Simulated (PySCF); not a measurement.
C3LaN3 (La(CN)3)

Input

```
mol = gto.M(atom='''
La    -0.00000    -0.00000    -0.35078
C      2.42274     0.00000     0.18692
N      3.58116     0.00000     0.32921
C     -1.21137     2.09816     0.18692
N     -1.79058     3.10138     0.32921
C     -1.21137    -2.09816     0.18692
N     -1.79058    -3.10138     0.32921''',
    basis={'La': 'def2-SVP', 'C': 'def2-SVP', 'N': 'def2-SVP'},
    ecp={'La': 'def2-SVP'},
    charge=0, spin=0)
mf = dft.RKS(mol, xc='PBE0')
mf.grids.atom_grid = (75, 302)  # f atoms: at least (60, 302), unpruned
mf = mf.density_fit()  # La def2-universal-JKFIT, C def2-universal-JKFIT, N def2-universal-JKFIT
mf.conv_tol = 1e-09; mf.max_cycle = 55
mf.kernel(dm0)
```

Command:

```sh
OMP_NUM_THREADS=2 python run.py
```

Core potentials replace the inner electrons of La.

These are results of PySCF, RKS PBE0, La def2-SVP with ECP46, C def2-SVP, N def2-SVP; non-relativistic Hamiltonian with scalar-relativistic core potentials where named; density fitting, not measurements.

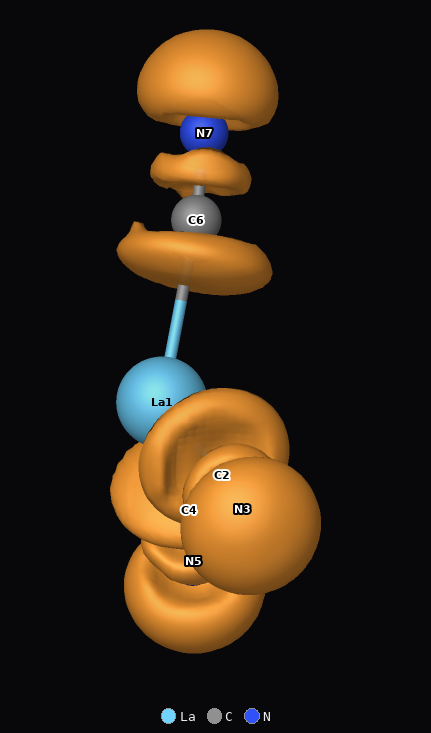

Figure 1. Isosurface of the electron localisation function at 0.8 (orange), seen at an oblique angle. Core shells and regions of very low density are left out.

**Identify the bonds, lone pairs and shells in this picture.**

The surface consists of three regions between bonded C–N atoms (shared pairs), three lobes of the valence shell of C pointing towards La and three lobes on N, pointing away from the bonds (lone pairs). Along the contacts the grid gives the following. C–N (1.17 Å): the ELF peaks at about 0.85 between the atoms (a short, multiple covalent bond). C–La (2.48 Å): the ELF peaks at about 0.95 in the valence shell of C, 0.7 Å from its nucleus, and drops to about 0.30 between the two atoms.

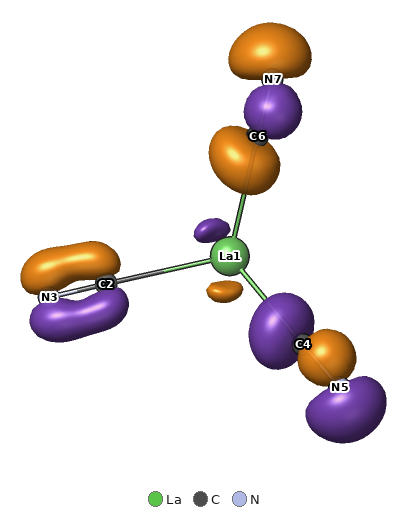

Figure 2. The HOMO at ±0.15 Å⁻³ᐟ² (orange and purple are the two phases), seen at a tilt.

**Describe this orbital and give its energy.**

It lies mainly on N7 (about 20 %), N5 (about 20 %), C2 (about 10 %), C4 (about 10 %), C6 (about 10 %) and N3 (about 10 %). It is one of a degenerate set, so its orientation is arbitrary. Its energy is −9.58 eV.

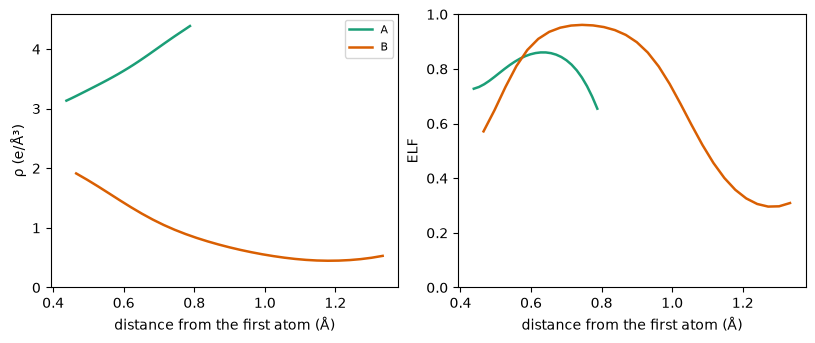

Figure 3. Electron density and electron localisation function along straight lines between neighbouring atoms. The curves leave out the atomic cores.

**Which curve belongs to which contact (C–La and C–N)? The first atom named is at distance zero.**

Curve A: C–N (1.17 Å): ρ at the midpoint is about 3.6 e/Å³; the ELF peaks at about 0.85 between the atoms: a short, multiple covalent bond. Curve B: C–La (2.48 Å): ρ is about 0.46 e/Å³ halfway; the ELF peaks at about 0.95 in the valence shell of C, 0.7 Å from its nucleus, and drops to about 0.30 between the two atoms.

Run time: the PySCF run behind this (7 atoms in its input) took 64 s of wall time on 2 threads of Intel Xeon at 2.5 GHz (Skylake/Cascade Lake). The host was shared, so the time is rough.
